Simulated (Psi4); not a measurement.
## Single-point calculation, with input and output: C2H8OSi

System: C2H8OSi.
Method: r2SCAN/def2-TZVPP, RKS, dispersion D4 (Psi4 1.11).

The geometry was optimised with PBE0/def2-TZVP.

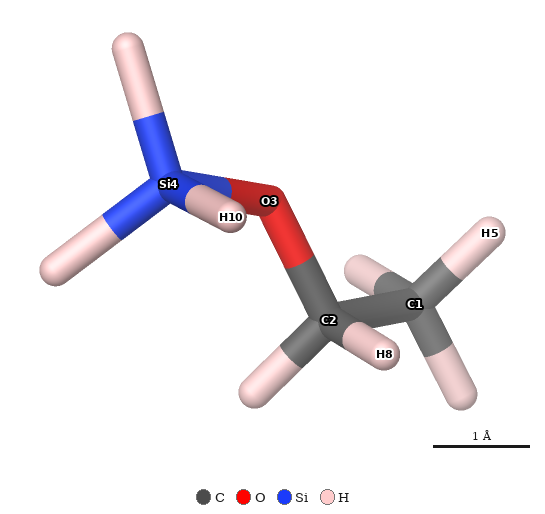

Fig. 1: The input geometry (stick view, seen at a tilt; atoms are numbered from 1 in the order of the input).

Input file (calc.py):
```python
import psi4

psi4.set_memory(5500000000)
psi4.set_num_threads(2)
psi4.core.set_output_file('run.log', False)

molecule = psi4.geometry("""
0 1
C      0.112580     1.736903     0.724856
C     -0.437455     0.527429     0.012216
O      0.523188    -0.512002     0.043471
Si     0.255948    -1.983255    -0.633566
H      1.027932     2.082462     0.240824
H     -0.616417     2.550622     0.710555
H      0.343661     1.496159     1.764189
H     -0.681375     0.777905    -1.029034
H     -1.365554     0.191454     0.494095
H      0.008913    -1.860921    -2.098280
H     -0.932974    -2.643105    -0.023225
H      1.473142    -2.789363    -0.385769
units angstrom
symmetry c1
""")

psi4.set_options({
    'basis': 'def2-TZVPP',
    'scf_type': 'df',
    'dft_radial_points': 99,
    'dft_spherical_points': 590,
})

energy_value = psi4.energy('R2SCAN-D4')
print(f'R2SCAN-D4 energy: {energy_value:.10f} Eh')
```

Run as:
```bash
python calc.py
```

Output:
```
=> Loading Basis Set <=

    Name: DEF2-TZVPP
    Role: ORBITAL
    Keyword: BASIS

   => R2SCAN-D4(BJ,EEQ)ATM: Empirical Dispersion <=

        a1 =       0.515592
        a2 =       5.773429
       alp =      16.000000
        s6 =       1.000000
        s8 =       0.601875
        s9 =       1.000000
        ga =       3.000000
        gc =       2.000000
        wf =       6.000000

         ---------------------------------------------------------
                                   SCF
                              RKS Reference
                        2 Threads,   5245 MiB Core
         ---------------------------------------------------------

  ==> Geometry <==

    Molecular point group: c1
    Full point group: C1

    Geometry (in Angstrom), charge = 0, multiplicity = 1:

       Center              X                  Y                   Z               Mass
    ------------   -----------------  -----------------  -----------------  -----------------
         C           -0.030539383114     2.219567622012     0.836834878952    12.000000000000
         C           -0.580574383114     1.010093622012     0.124194878952    12.000000000000
         O            0.380068616886    -0.029337377988     0.155449878952    15.994914619570
         SI           0.112828616886    -1.500590377988    -0.521587121048    27.976926534650
         H            0.884812616886     2.565126622012     0.352802878952     1.007825032230
         H           -0.759536383114     3.033286622012     0.822533878952     1.007825032230
         H            0.200541616886     1.978823622012     1.876167878952     1.007825032230
         H           -0.824494383114     1.260569622012    -0.917055121048     1.007825032230
         H           -1.508673383114     0.674118622012     0.606073878952     1.007825032230
         H           -0.134206383114    -1.378256377988    -1.986301121048     1.007825032230
         H           -1.076093383114    -2.160440377988     0.088753878952     1.007825032230
         H            1.330022616886    -2.306698377988    -0.273790121048     1.007825032230

  Running in c1 symmetry.

  Rotational constants: A =      0.83989  B =      0.08664  C =      0.08326 [cm^-1]
  Rotational constants: A =  25179.24169  B =   2597.36307  C =   2495.93548 [MHz]
  Nuclear repulsion =  175.300950791474719

  Charge       = 0
  Multiplicity = 1
  Electrons    = 42
  Nalpha       = 21
  Nbeta        = 21

  ==> Algorithm <==

  SCF Algorithm Type is DF.
  DIIS enabled.
  MOM disabled.
  Fractional occupation disabled.
  Guess Type is SAD.
  Energy threshold   = 1.00e-06
  Density threshold  = 1.00e-06
  Integral threshold = 1.00e-12

  ==> Primary Basis <==

  Basis Set: DEF2-TZVPP
    Blend: DEF2-TZVPP
    Number of shells: 95
    Number of basis functions: 247
    Number of Cartesian functions: 276
    Spherical Harmonics?: true
    Max angular momentum: 3

  ==> DFT Potential <==

   => LibXC <=

    Version 7.1.2

   => Composite Functional: R2SCAN-D4BJEEQATM <=

    r2SCAN Meta-GGA XC Functional  (0.1021/acs.jpclett.0c02405)

    Deriv               =              1
    GGA                 =           TRUE
    Meta                =           TRUE

    Exchange Hybrid     =          FALSE
    MP2 Hybrid          =          FALSE

   => Exchange Functionals <=

    1.0000   XC_MGGA_X_R2SCAN

   => Correlation Functionals <=

    1.0000   XC_MGGA_C_R2SCAN

   => LibXC Density Thresholds  <==

    XC_MGGA_C_R2SCAN:  1.00E-15
    XC_MGGA_X_R2SCAN:  1.00E-11

   => Molecular Quadrature <=

    Radial Scheme          =       TREUTLER
    Pruning Scheme         =           NONE
    Nuclear Scheme         =       TREUTLER

    Blocking Scheme        =         OCTREE
    BS radius alpha        =              1
    Pruning alpha          =              1
    Radial Points          =             99
    Spherical Points       =            590
    Total Points           =         661975
    Total Blocks           =           4638
    Max Points             =            256
    Max Functions          =            231
    Weights Tolerance      =       1.00E-15

   => Loading Basis Set <=

    Name: (DEF2-TZVPP AUX)
    Role: JKFIT
    Keyword: DF_BASIS_SCF

  ==> Integral Setup <==

  DFHelper Memory: AOs need 0.226 GiB; user supplied 0.226 GiB.
  SCF_SUBTYPE=INCORE selected. In-core MEM_DF algorithm will be used.
  Using in-core AOs.

  ==> MemDFJK: Density-Fitted J/K Matrices <==

    J tasked:                   Yes
    K tasked:                    No
    wK tasked:                   No
    Memory [MiB]:               231
    Algorithm:                 Core
    Schwarz Cutoff:           1E-12
    Mask sparsity (%):       7.0613
    Fitting Condition:        1E-10

   => Auxiliary Basis Set <=

  Basis Set: (DEF2-TZVPP AUX)
    Blend: DEF2-UNIVERSAL-JKFIT
    Number of shells: 161
    Number of basis functions: 499
    Number of Cartesian functions: 586
    Spherical Harmonics?: true
    Max angular momentum: 4

  Cached 33.3% of DFT collocation blocks in 2.676 [GiB].

  Minimum eigenvalue in the overlap matrix is 3.5706235855E-04.
  Reciprocal condition number of the overlap matrix is 4.1442522665E-05.
    Using symmetric orthogonalization.

  ==> Pre-Iterations <==

  SCF Guess: Superposition of Atomic Densities via on-the-fly atomic UHF (no occupation information).

   -------------------------
    Irrep   Nso     Nmo
   -------------------------
     A        247     247
   -------------------------
    Total     247     247
   -------------------------

  ==> Iterations <==

                           Total Energy        Delta E     RMS |[F,P]|

   @DF-RKS iter SAD:  -445.06877098091644   -4.45069e+02   0.00000e+00
   @DF-RKS iter   1:  -445.28375768833024   -2.14987e-01   3.98054e-03 DIIS/ADIIS
   @DF-RKS iter   2:  -444.55206442739279    7.31693e-01   6.38753e-03 DIIS/ADIIS
   @DF-RKS iter   3:  -445.67427651356229   -1.12221e+00   1.44158e-03 DIIS/ADIIS
   @DF-RKS iter   4:  -445.71871384130810   -4.44373e-02   4.61735e-04 DIIS/ADIIS
   @DF-RKS iter   5:  -445.72357747971415   -4.86364e-03   1.38741e-04 DIIS/ADIIS
   @DF-RKS iter   6:  -445.72407466112253   -4.97181e-04   3.34392e-05 DIIS
   @DF-RKS iter   7:  -445.72410177906232   -2.71179e-05   1.09684e-05 DIIS
   @DF-RKS iter   8:  -445.72410509610518   -3.31704e-06   2.18048e-06 DIIS
   @DF-RKS iter   9:  -445.72410525034047   -1.54235e-07   3.29245e-07 DIIS
  Energy and wave function converged.

  ==> Post-Iterations <==

   Electrons on quadrature grid:
      Ntotal   =   42.0000008471 ; deviation = 8.471e-07

    Orbital Energies [Eh]
    ---------------------

    Doubly Occupied:

       1A    -65.829032     2A    -18.953771     3A    -10.090937
       4A    -10.026888     5A     -5.206931     6A     -3.549087
       7A     -3.547511     8A     -3.547367     9A     -0.982042
      10A     -0.722826    11A     -0.590131    12A     -0.514270
      13A     -0.446203    14A     -0.430329    15A     -0.396365
      16A     -0.355137    17A     -0.353818    18A     -0.319439
      19A     -0.315530    20A     -0.282192    21A     -0.254025

    Virtual:

      22A     -0.001693    23A      0.046982    24A      0.056941
      25A      0.058650    26A      0.070087    27A      0.101625
      28A      0.108915    29A      0.125174    30A      0.131428
      31A      0.143794    32A      0.158419    33A      0.184097
      34A      0.189559    35A      0.209396    36A      0.219648
      37A      0.233088    38A      0.252473    39A      0.260126
      40A      0.287667    41A      0.302137    42A      0.313883
      43A      0.346353    44A      0.347849    45A      0.390226
      46A      0.418006    47A      0.434445    48A      0.443880
      49A      0.449083    50A      0.462477    51A      0.478439
      52A      0.493271    53A      0.496079    54A      0.519384
      55A      0.544349    56A      0.579868    57A      0.595643
      58A      0.611247    59A      0.613641    60A      0.646712
      61A      0.674439    62A      0.700921    63A      0.751547
      64A      0.753119    65A      0.795291    66A      0.811135
      67A      0.812966    68A      0.864411    69A      0.867820
      70A      0.901392    71A      0.912808    72A      0.916623
      73A      0.930776    74A      0.950639    75A      0.989447
      76A      0.996145    77A      1.013382    78A      1.024186
      79A      1.044804    80A      1.047347    81A      1.065988
      82A      1.114188    83A      1.132263    84A      1.160721
      85A      1.191500    86A      1.193434    87A      1.217482
      88A      1.218160    89A      1.282497    90A      1.307068
      91A      1.320257    92A      1.341296    93A      1.378789
      94A      1.398033    95A      1.407515    96A      1.412374
      97A      1.446041    98A      1.455132    99A      1.469958
     100A      1.476551   101A      1.482227   102A      1.504337
     103A      1.515056   104A      1.554052   105A      1.579945
     106A      1.596852   107A      1.609003   108A      1.636861
     109A      1.655723   110A      1.664826   111A      1.671361
     112A      1.775778   113A      1.887796   114A      1.889207
     115A      2.006400   116A      2.075238   117A      2.135273
     118A      2.163225   119A      2.182025   120A      2.216941
     121A      2.247926   122A      2.372342   123A      2.528021
     124A      2.583624   125A      2.589365   126A      2.608662
     127A      2.611555   128A      2.671461   129A      2.718600
     130A      2.745996   131A      2.765478   132A      2.841308
     133A      2.842834   134A      2.864848   135A      2.910809
     136A      2.930549   137A      2.944086   138A      3.002033
     139A      3.029406   140A      3.046330   141A      3.092365
     142A      3.123399   143A      3.157352   144A      3.170277
     145A      3.206613   146A      3.210111   147A      3.218615
     148A      3.271217   149A      3.274527   150A      3.293393
     151A      3.315561   152A      3.379522   153A      3.402267
     154A      3.414013   155A      3.424223   156A      3.441907
     157A      3.479615   158A      3.528459   159A      3.563879
     160A      3.570360   161A      3.593424   162A      3.618412
     163A      3.622522   164A      3.653858   165A      3.702259
     166A      3.705298   167A      3.720213   168A      3.734747
     169A      3.740400   170A      3.756479   171A      3.784019
     172A      3.815134   173A      3.852736   174A      3.862280
     175A      3.862625   176A      3.914413   177A      3.923258
     178A      3.990604   179A      4.014436   180A      4.039269
     181A      4.060589   182A      4.068594   183A      4.083223
     184A      4.102257   185A      4.117545   186A      4.145490
     187A      4.167483   188A      4.183853   189A      4.220222
     190A      4.223670   191A      4.230363   192A      4.235512
     193A      4.324003   194A      4.389471   195A      4.422845
     196A      4.472732   197A      4.490675   198A      4.509818
     199A      4.570380   200A      4.582782   201A      4.638102
     202A      4.657033   203A      4.669988   204A      4.713372
     205A      4.735566   206A      4.760586   207A      4.845066
     208A      4.904705   209A      4.940312   210A      4.947856
     211A      4.976279   212A      4.999475   213A      5.119222
     214A      5.159361   215A      5.199544   216A      5.321411
     217A      5.324167   218A      5.380960   219A      5.425434
     220A      5.478453   221A      5.498095   222A      5.502354
     223A      5.509598   224A      5.523359   225A      5.604211
     226A      5.619728   227A      5.646905   228A      5.703453
     229A      5.787627   230A      5.805234   231A      5.832509
     232A      5.900139   233A      6.116930   234A      6.162117
     235A      6.255995   236A      6.674534   237A      6.766119
     238A      6.822530   239A      6.831515   240A      6.992980
     241A      7.046879   242A      7.260252   243A      7.546676
     244A     12.287763   245A     23.320477   246A     23.676726
     247A     44.119948

    Final Occupation by Irrep:
              A
    DOCC [    21 ]
    NA   [    21 ]
    NB   [    21 ]

  @DF-RKS Final Energy:  -445.72410525034047

   => Energetics <=

    Nuclear Repulsion Energy =            175.3009507914747189
    One-Electron Energy =                -960.6946690381831786
    Two-Electron Energy =                 382.9859450052861121
    DFT Exchange-Correlation Energy =     -43.3144688472451378
    Empirical Dispersion Energy =          -0.0018631616729735
    VV10 Nonlocal Energy =                  0.0000000000000000
    Total Energy =                       -445.7241052503404717

Computation Completed

Properties will be evaluated at   0.000000,   0.000000,   0.000000 [a0]

Properties computed using the SCF density matrix

 Multipole Moments:

 ------------------------------------------------------------------------------------
     Multipole            Electronic (a.u.)      Nuclear  (a.u.)        Total (a.u.)
 ------------------------------------------------------------------------------------

 L = 1.  Multiply by 2.5417464519 to convert [e a0] to [Debye]
 Dipole X            :          1.4370814           -1.7653067           -0.3282253
 Dipole Y            :         -3.1149056            3.4044042            0.2894986
 Dipole Z            :         -0.5579784            0.5229702           -0.0350082
 Magnitude           :                                                    0.4390522

 ------------------------------------------------------------------------------------

	total time  =         41 seconds =       0.68 minutes
```

Standard output:
```
R2SCAN-D4 energy: -445.7241052503 Eh
```

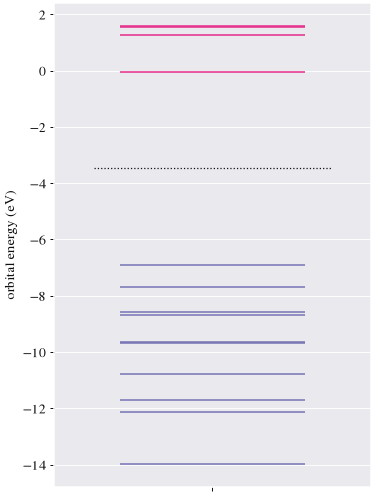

Fig. 2: Orbital energies near the frontier; the dotted line parts filled from empty levels, and levels within 0.02 eV of each other stand side by side. Highest filled −6.91 eV, lowest empty −0.05 eV, 6.86 eV apart.

Summary:

```json
{"quantity": "outcome", "value": "converged"}
{"quantity": "total energy", "value": "−445.724105 hartree"}
{"quantity": "dispersion energy", "value": "−0.001863 hartree"}
{"quantity": "basis functions", "value": "247"}
{"quantity": "HOMO", "value": "−6.91 eV"}
{"quantity": "LUMO", "value": "−0.05 eV"}
{"quantity": "dipole moment", "value": "1.12 D"}
{"quantity": "hardware", "value": "2 threads of Intel Xeon (Granite Rapids), 192 GiB of memory available, shared host"}
{"quantity": "wall time", "value": "43 s (CPU time 2.5 min)"}
{"quantity": "peak memory", "value": "3.2 GiB"}
```
